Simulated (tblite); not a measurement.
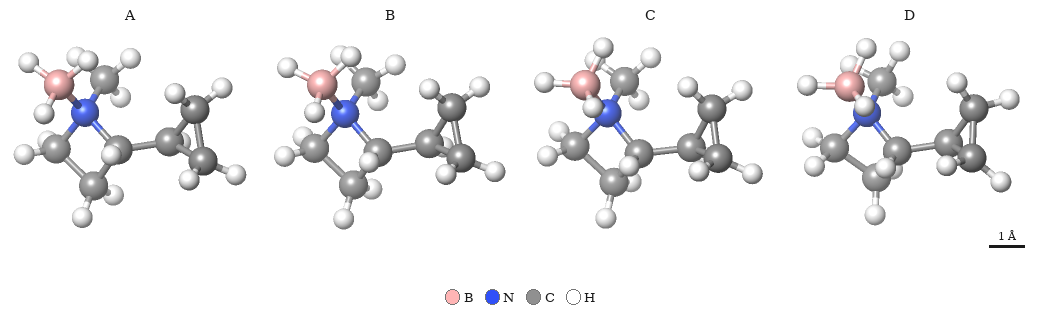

4 geometries from one relaxation of C7H16BN, in shuffled order. A ball-and-stick model, seen at a tilt.

Theory: GFN2-xTB geometry optimisation, gas phase in tblite. 

**Order the frames from highest to lowest energy.**

D, C, B, A. They are steps 0, 24, 49, 117, at +131.6 kJ/mol, +19.3 kJ/mol, +5.01 kJ/mol relative to the last. The energy falls by 131.6 kJ/mol in 117 geometry steps. An H atom moves most after the best rigid fit: 1.20 Å. By element the largest moves are H 1.20 Å, C 0.50 Å, B 0.30 Å, N 0.06 Å. Among the contacts that change: B–N 1.538 → 1.627 Å, C–N 1.438 → 1.500 Å, C–H 1.135 → 1.079 Å, C–N 1.411 → 1.453 Å. Among the angles between lasting bonds that change: C–C–H 109.0° → 116.3°, C–C–H 124.4° → 117.4°, C–C–C 125.5° → 119.0°. Groups turn about B–N by about 40°, C–C by about 30°, C–N by about 20°.

Time and hardware: the GFN2-xTB geometry optimisation behind this (25 atoms in its input) took 1.6 s on one thread of Arm Neoverse N1, with a peak memory of 0.18 GiB. The host was shared with other jobs.
